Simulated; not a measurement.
## Geometry relaxation of CH₆NPSi

System: CH₆NPSi, SMILES C1NP[SiH2]1.
Method: r2SCAN/def2-SVP, RKS.

The geometry comes from this level: PBE0-D4/def2-TZVP. Figures and captions count atoms from 1; the log counts them from 0 in places.

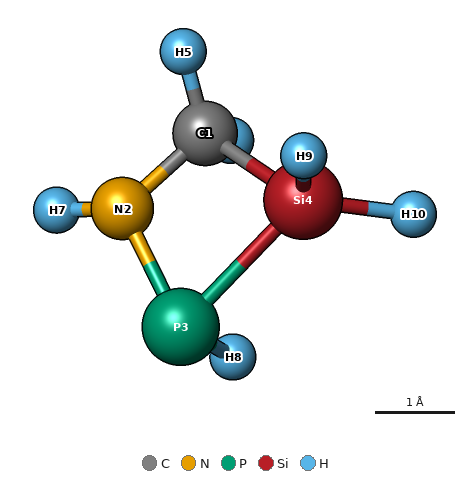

Figure 1. The input geometry (ball-and-stick view, seen at a tilt; atoms are numbered from 1 in the order of the input).

**The input**
```yaml
crystal:
  periodic: [false, false, false]
  atoms:
    - {symbol: C, position_ang: [-0.518900, 0.753700, -0.280300]}
    - {symbol: "N", position_ang: [0.388700, 0.867200, 0.865200]}
    - {symbol: P, position_ang: [0.973900, -0.716000, 1.275900]}
    - {symbol: Si, position_ang: [0.382300, -0.797300, -0.907400]}
    - {symbol: H, position_ang: [-0.525900, 1.647300, -0.910700]}
    - {symbol: H, position_ang: [-1.554200, 0.512400, 0.003600]}
    - {symbol: H, position_ang: [0.126500, 1.500500, 1.609100]}
    - {symbol: H, position_ang: [-0.253100, -1.393600, 1.631500]}
    - {symbol: H, position_ang: [1.493100, -0.499900, -1.848100]}
    - {symbol: H, position_ang: [-0.429200, -1.925500, -1.435800]}
basis:
  gaussian: {orbitals: def2-SVP}
hamiltonian: {xc: {name: r2SCAN}}
relax: {}
```

Run on 1 thread of Arm Neoverse V1, 24 GiB of memory available, shared host.

Launched with:
```bash
dft run run.yaml --threads 1 --pin off --max-ram 3480MiB --events-out events.jsonl --progress --plain --runs-dir runs
```

**The program's output**
```
The last accepted step is kept in runs//last_step.txt (removed where the run ends without a failure and the disk answers)
Functional definition: r2SCAN
  name "r2SCAN"
  parameter k0 = 0.174
  parameter k1 = 0.065
  parameter a1 = 4.9479
  exchange = r2scan_x(k0 = k0, k1 = k1, a1 = a1)
  correlation = r2scan_c
1081 factors; their error is unknown
mean field evaluation 1: about -19773.4048 eV, gradient 5.3e1 eV
mean field evaluation 2: about -19742.4889 eV, gradient 1.2e2 eV
mean field evaluation 4: about -19779.8547 eV, gradient 9.2e0 eV
mean field evaluation 8: about -19779.9909 eV, gradient 2.6e-1 eV
mean field evaluation 16: about -19779.9910 eV, gradient 4.1e-5 eV
mean field -19779.99101316 eV, -726.9012623741 hartree, gradient 4.1e-5 eV, S^2 0.000000; 0 other end points of the search recorded, 0 dependent functions left out
the calculation of the forces begins
reference -19779.99102300 eV, -726.9012627357 hartree; 24, 24 occupied and 70, 70 virtual orbitals, 1081 factors
relax step   1: F+E_penalty+E_count = -19779.99101316 eV  Δ(F+E_penalty+E_count) = +0.000e0 eV  max|allowed force component| = 4.676e-1 eV/Å  Δτ_max = 0.0000 Å  (27 SCF iters, accepted)
these checks for a lower state are left out or cut short: starts, cluster_reference, orbital_swaps, neighbouring_geometries, increment
1081 factors; their error is unknown
mean field -19780.00855047 eV, -726.9019068583 hartree, gradient 1.5e-5 eV, S^2 0.000000; 0 other end points of the search recorded, 0 dependent functions left out
the calculation of the forces begins
reference -19780.00856035 eV, -726.9019072214 hartree; 24, 24 occupied and 70, 70 virtual orbitals, 1081 factors
relax step   2: F+E_penalty+E_count = -19780.00855047 eV  Δ(F+E_penalty+E_count) = -1.754e-2 eV  max|allowed force component| = 2.066e-1 eV/Å  Δτ_max = 0.0238 Å  (31 SCF iters, accepted)
these checks for a lower state are left out or cut short: starts, cluster_reference, orbital_swaps, neighbouring_geometries, increment
1081 factors; their error is unknown
mean field -19780.01146563 eV, -726.9020139885 hartree, gradient 1.6e-5 eV, S^2 0.000000; 0 other end points of the search recorded, 0 dependent functions left out
the calculation of the forces begins
reference -19780.01147552 eV, -726.9020143522 hartree; 24, 24 occupied and 70, 70 virtual orbitals, 1081 factors
relax step   3: F+E_penalty+E_count = -19780.01146563 eV  Δ(F+E_penalty+E_count) = -2.915e-3 eV  max|allowed force component| = 6.664e-2 eV/Å  Δτ_max = 0.0108 Å  (32 SCF iters, accepted)
these checks for a lower state are left out or cut short: starts, cluster_reference, orbital_swaps, neighbouring_geometries, increment
1081 factors; their error is unknown
mean field evaluation 32: about -19780.0745 eV, gradient 4.6e-4 eV
mean field -19780.01166339 eV, -726.9020212560 hartree, gradient 1.6e-5 eV, S^2 0.000000; 0 other end points of the search recorded, 0 dependent functions left out
the calculation of the forces begins
reference -19780.01167328 eV, -726.9020216196 hartree; 24, 24 occupied and 70, 70 virtual orbitals, 1081 factors
relax step   4: F+E_penalty+E_count = -19780.01166339 eV  Δ(F+E_penalty+E_count) = -1.978e-4 eV  max|allowed force component| = 1.709e-2 eV/Å  Δτ_max = 0.0051 Å  (32 SCF iters, accepted)
these checks for a lower state are left out or cut short: starts, cluster_reference, orbital_swaps, neighbouring_geometries, increment
1081 factors; their error is unknown
mean field -19780.01174113 eV, -726.9020241131 hartree, gradient 2.2e-5 eV, S^2 0.000000; 0 other end points of the search recorded, 0 dependent functions left out
the calculation of the forces begins
reference -19780.01175102 eV, -726.9020244766 hartree; 24, 24 occupied and 70, 70 virtual orbitals, 1081 factors
relax step   5: F+E_penalty+E_count = -19780.01174113 eV  Δ(F+E_penalty+E_count) = -7.775e-5 eV  max|allowed force component| = 8.095e-3 eV/Å  Δτ_max = 0.0044 Å  (23 SCF iters, accepted)
```

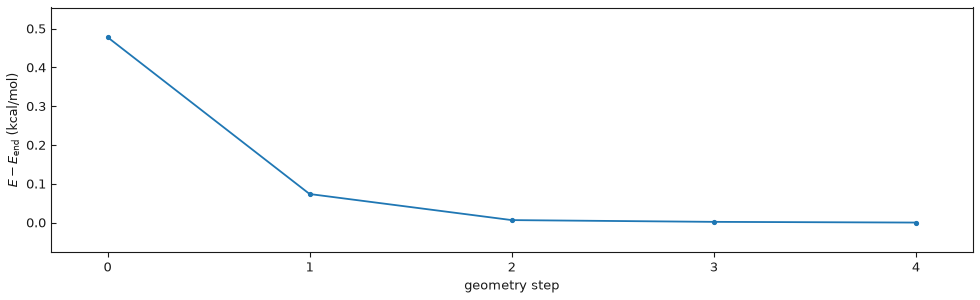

Figure 2. Progress of the relaxation, step by step (the first geometry is step 0 here and step 1 in the log).

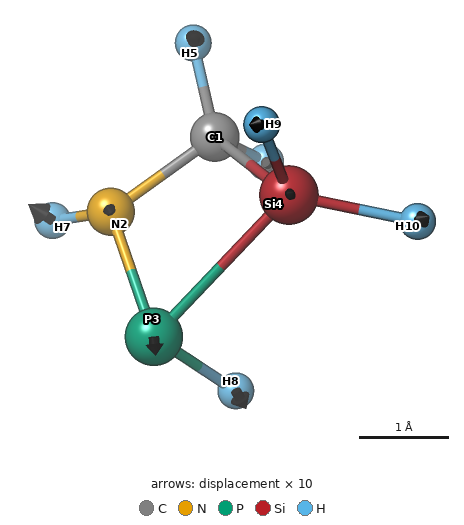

Figure 3. The starting structure with the displacements as black arrows, magnified 10 times (ball-and-stick view, seen at a tilt). The two geometries are laid on each other by the best rigid fit. After 4 geometry steps the energy has fallen by 0.48 kcal/mol. Largest force component: 0.47 eV/Å at the start, 0.0081 eV/Å at the end. The largest move after the best rigid fit is that of H7, 0.036 Å. Largest moves by element: H 0.036 Å, P 0.022 Å, N 0.011 Å, Si 0.009 Å, C 0.006 Å. Among the contacts that change: N2–P3 1.737 → 1.760 Å, P3–Si4 2.263 → 2.285 Å, P3–H8 1.446 → 1.461 Å, C1–H6 1.100 → 1.113 Å. (Atoms are counted from 1 in the order of the input.)

```
1081 factors; their error is unknown
mean field -19780.01174113 eV, -726.9020241131 hartree, gradient 2.2e-5 eV, S^2 0.000000; 1 other end points of the search recorded, 0 dependent functions left out
the calculation of the forces begins
reference -19780.01175102 eV, -726.9020244766 hartree; 24, 24 occupied and 70, 70 virtual orbitals, 1081 factors
Total energy: -19780.01175102 eV, -726.9020244766 hartree
Atom 0 at    -0.524281     0.755999    -0.278486 Å, force     0.000775    -0.003041    -0.005678 eV/Å
Atom 1 at     0.396745     0.872595     0.859560 Å, force     0.005770    -0.005662    -0.007869 eV/Å
Atom 2 at     0.976078    -0.732373     1.290224 Å, force     0.002171     0.000971     0.001215 eV/Å
Atom 3 at     0.384044    -0.800882    -0.915614 Å, force    -0.003567     0.001206     0.005149 eV/Å
Atom 4 at    -0.546033     1.659228    -0.915149 Å, force    -0.001554     0.000286     0.001117 eV/Å
Atom 5 at    -1.570478     0.508116     0.010135 Å, force     0.000587    -0.000551     0.001463 eV/Å
Atom 6 at     0.151706     1.526501     1.604054 Å, force    -0.003515    -0.000381     0.008095 eV/Å
Atom 7 at    -0.268261    -1.410782     1.645843 Å, force    -0.001211     0.006756    -0.001490 eV/Å
Atom 8 at     1.510115    -0.494490    -1.844824 Å, force     0.000453     0.000585     0.000541 eV/Å
Atom 9 at    -0.426436    -1.935111    -1.452744 Å, force     0.000090    -0.000170    -0.002544 eV/Å
Dipole moment:    -0.318006     0.114610    -0.096711 e Å
```

**Trajectory as extended XYZ (Å, eV, eV/Å), 5 frames, from step=1 to step=5**
```
10
Properties=species:S:1:pos:R:3:forces:R:3 step=1 energy=-19779.99101
C    -0.5189    0.7537   -0.2803    0.2004  -0.0437   0.0762
N     0.3887    0.8672    0.8652    0.0297   0.1833  -0.2959
P     0.9739   -0.7160    1.2759    0.4676  -0.3289   0.3172
Si    0.3823   -0.7973   -0.9074    0.0140  -0.0984  -0.1978
H    -0.5259    1.6473   -0.9107   -0.0475   0.3134  -0.2267
H    -1.5542    0.5124    0.0036   -0.3881  -0.0735   0.0698
H     0.1265    1.5005    1.6091   -0.0730   0.2837   0.2908
H    -0.2531   -1.3936    1.6315   -0.2284  -0.1625   0.0685
H     1.4931   -0.4999   -1.8481    0.0968   0.0300  -0.0646
H    -0.4292   -1.9255   -1.4358   -0.0714  -0.1033  -0.0375
10
Properties=species:S:1:pos:R:3:forces:R:3 step=2 energy=-19780.00855
C    -0.5228    0.7567   -0.2809    0.0755  -0.0080   0.0495
N     0.3918    0.8680    0.8634   -0.0728   0.1873  -0.0994
P     0.9745   -0.7232    1.2877    0.2052  -0.2066   0.0832
Si    0.3830   -0.7982   -0.9123    0.0306  -0.0667  -0.0624
H    -0.5356    1.6571   -0.9160   -0.0150   0.0906  -0.0544
H    -1.5665    0.5131    0.0042   -0.1183  -0.0192   0.0187
H     0.1424    1.5180    1.6069   -0.0132   0.0726   0.0664
H    -0.2581   -1.4137    1.6399   -0.0927  -0.0325   0.0284
H     1.5031   -0.4962   -1.8484    0.0190   0.0072  -0.0123
H    -0.4287   -1.9328   -1.4415   -0.0183  -0.0246  -0.0178
10
Properties=species:S:1:pos:R:3:forces:R:3 step=3 energy=-19780.01147
C    -0.5242    0.7561   -0.2800    0.0166   0.0022   0.0310
N     0.3922    0.8699    0.8632   -0.0134   0.0666  -0.0364
P     0.9783   -0.7297    1.2903   -0.0063  -0.0476   0.0220
Si    0.3851   -0.8017   -0.9152   -0.0169   0.0074  -0.0076
H    -0.5411    1.6609   -0.9149   -0.0022  -0.0072  -0.0001
H    -1.5719    0.5113    0.0054    0.0002  -0.0041  -0.0051
H     0.1484    1.5263    1.6065    0.0018  -0.0196  -0.0094
H    -0.2635   -1.4130    1.6490    0.0134   0.0005  -0.0076
H     1.5078   -0.4963   -1.8493    0.0012  -0.0001   0.0086
H    -0.4278   -1.9349   -1.4520    0.0056   0.0018   0.0046
10
Properties=species:S:1:pos:R:3:forces:R:3 step=4 energy=-19780.01166
C    -0.5248    0.7565   -0.2788    0.0076  -0.0023   0.0032
N     0.3951    0.8722    0.8607   -0.0051   0.0073  -0.0171
P     0.9767   -0.7311    1.2903   -0.0009  -0.0165   0.0014
Si    0.3838   -0.8010   -0.9153    0.0005   0.0037   0.0055
H    -0.5446    1.6600   -0.9152   -0.0023  -0.0025   0.0017
H    -1.5717    0.5099    0.0087    0.0037  -0.0012  -0.0002
H     0.1515    1.5278    1.6043   -0.0037  -0.0064   0.0050
H    -0.2658   -1.4144    1.6449    0.0019   0.0144   0.0016
H     1.5101   -0.4956   -1.8448   -0.0034   0.0016  -0.0001
H    -0.4271   -1.9355   -1.4518    0.0018   0.0020  -0.0009
10
Properties=species:S:1:pos:R:3:forces:R:3 step=5 energy=-19780.01174
C    -0.5243    0.7560   -0.2785    0.0008  -0.0030  -0.0057
N     0.3967    0.8726    0.8596    0.0058  -0.0057  -0.0079
P     0.9761   -0.7324    1.2902    0.0022   0.0010   0.0012
Si    0.3840   -0.8009   -0.9156   -0.0036   0.0012   0.0051
H    -0.5460    1.6592   -0.9151   -0.0016   0.0003   0.0011
H    -1.5705    0.5081    0.0101    0.0006  -0.0006   0.0015
H     0.1517    1.5265    1.6041   -0.0035  -0.0004   0.0081
H    -0.2683   -1.4108    1.6458   -0.0012   0.0068  -0.0015
H     1.5101   -0.4945   -1.8448    0.0005   0.0006   0.0005
H    -0.4264   -1.9351   -1.4527    0.0001  -0.0002  -0.0025
```

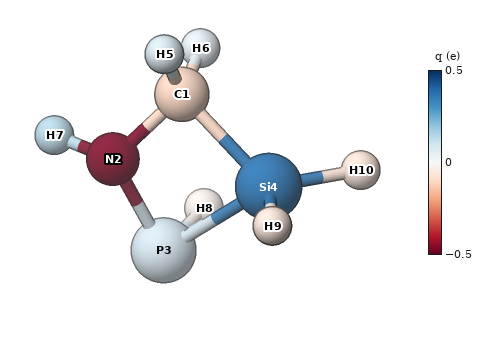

Figure 4. Mulliken charges, as the colour of each atom (ball-and-stick view, seen at a tilt; atoms are numbered from 1 in the order of the input). By element: C −0.11, N −0.47, P +0.09, Si +0.37 and H −0.07 to +0.15 e.

**Summary**

- outcome: converged
- total energy: −726.902024 hartree
- basis functions: 94
- largest force: 0.011 eV/Å
- SCF solution under orbital rotations: stable
- dipole moment: 1.69 D
- wall time: 35 s
- peak memory: 0.17 GiB
